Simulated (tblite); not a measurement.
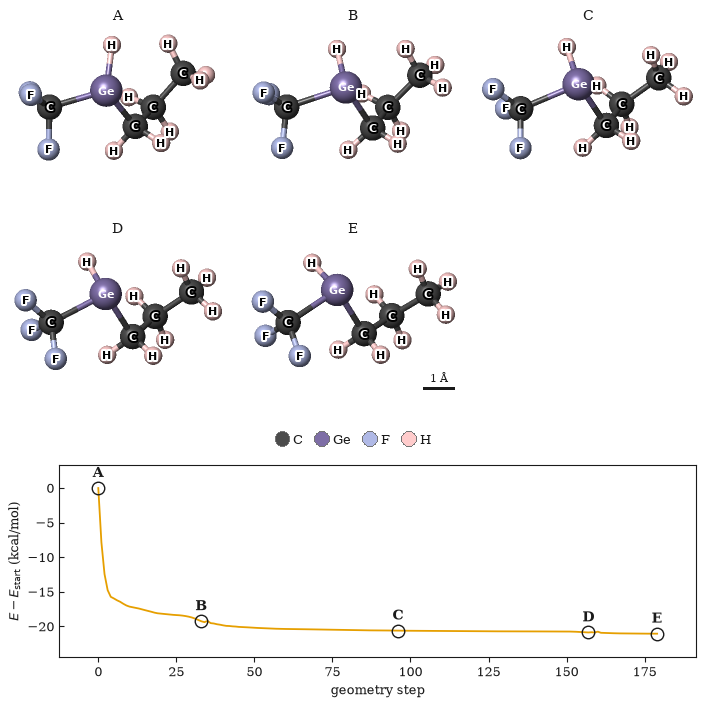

Frames of a relaxation of C₄H₈F₃Ge (multiplicity 2), marked on the history of the run. A ball-and-stick model, seen at a tilt.

These are results of tblite, GFN2-xTB geometry optimisation, gas phase, not measurements. 

### What happens along the run?

The largest move after the best rigid fit is that of an H atom, 1.58 Å. By element the largest moves are H 1.58 Å, F 1.22 Å, Ge 0.58 Å, C 0.45 Å. Among the contacts that change: C–Ge 1.944 → 2.066 Å, C–Ge 1.927 → 2.048 Å, C–H 1.140 → 1.087 Å, Ge–H 1.533 → 1.578 Å. Bond angles that change, for instance: C–Ge–H 113.3° → 96.6°, C–Ge–H 115.3° → 104.8°, C–Ge–C 109.1° → 100.1°. Among other motions, groups turn about C–C by about 25°. After 179 geometry steps the energy has fallen by 21.0 kcal/mol. Cost: 1.2 s on 1 thread of Arm Neoverse V1 (shared host). From step 0 to 33: an H atom moves most (0.60 Å), energy −19.2 kcal/mol. From step 33 to 96: F and H atoms move most (0.49 Å), energy −1.36 kcal/mol. From step 96 to 157: F and H atoms move most (0.43 Å), energy −0.26 kcal/mol. From step 157 to 179: an H atom moves most (0.38 Å), energy −0.17 kcal/mol.

```tsv
step	E − E(0), kcal/mol
0	0.00
1	-7.85
2	-12.44
3	-14.75
4	-15.72
5	-15.95
6	-16.22
7	-16.43
8	-16.72
9	-16.96
10	-17.13
19	-18.09
28	-18.50
37	-19.57
46	-20.08
54	-20.27
63	-20.37
72	-20.44
81	-20.53
90	-20.57
99	-20.62
108	-20.64
117	-20.67
126	-20.69
135	-20.71
143	-20.72
152	-20.75
161	-20.91
170	-21.02
179	-21.04
```
